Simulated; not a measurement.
The calculation's input:

```
crystal:
  periodic: [false, false, false]
  atoms:
    - {symbol: C, position_ang: [0.728526, 1.227099, -1.681177]}
    - {symbol: C, position_ang: [0.756128, -0.046019, -0.849971]}
    - {symbol: P, position_ang: [-0.887069, -0.461774, -0.115864]}
    - {symbol: C, position_ang: [-0.391464, -1.910890, 0.901986]}
    - {symbol: C, position_ang: [-0.976344, 0.812208, 1.208533]}
    - {symbol: H, position_ang: [1.695951, 1.411184, -2.154690]}
    - {symbol: H, position_ang: [0.494253, 2.100743, -1.068120]}
    - {symbol: H, position_ang: [-0.025213, 1.166185, -2.470047]}
    - {symbol: H, position_ang: [1.507751, 0.024657, -0.054535]}
    - {symbol: H, position_ang: [1.037791, -0.896714, -1.479378]}
    - {symbol: H, position_ang: [-1.227241, -2.214730, 1.535843]}
    - {symbol: H, position_ang: [-0.149905, -2.751184, 0.247471]}
    - {symbol: H, position_ang: [0.473597, -1.696777, 1.537072]}
    - {symbol: H, position_ang: [-0.063020, 0.848904, 1.810683]}
    - {symbol: H, position_ang: [-1.822019, 0.591369, 1.863463]}
    - {symbol: H, position_ang: [-1.151720, 1.795738, 0.768730]}
basis:
  gaussian: {orbitals: def2-TZVPP}
hamiltonian: {xc: pbe0, dispersion: d4}
output: {orbitals: {seedname: orbitals}}
```

Run with:

```sh
dft run in.yaml --threads 4 --pin off --events-out ev --progress --plain --max-ram 11315MiB
```

Geometry: PBE0-D4/def2-TZVP.

Level of theory: RKS PBE0-D4/def2-TZVPP.

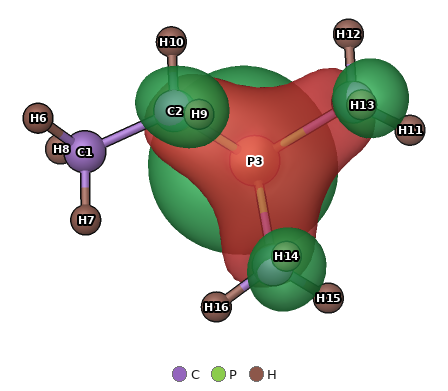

C$_{4}$H$_{11}$P (SMILES CCP(C)C). The HOMO at ±0.1 Å⁻³ᐟ² (green and red are the two phases), seen across its widest extent.

Q: Where does this orbital lie, and at what energy?

A: By Hirshfeld shares it lies mainly on P3 (about 65 %), C2 (about 5 %), C5 (about 5 %) and C4 (about 5 %); largely a lone pair of P3. Its energy is −6.27 eV.

The PBE0-D4/def2-TZVPP single point behind this (16 atoms in its input) needed 3.9 s of wall time on 4 threads of Arm Neoverse V2. The host was shared, and the program was a development build.
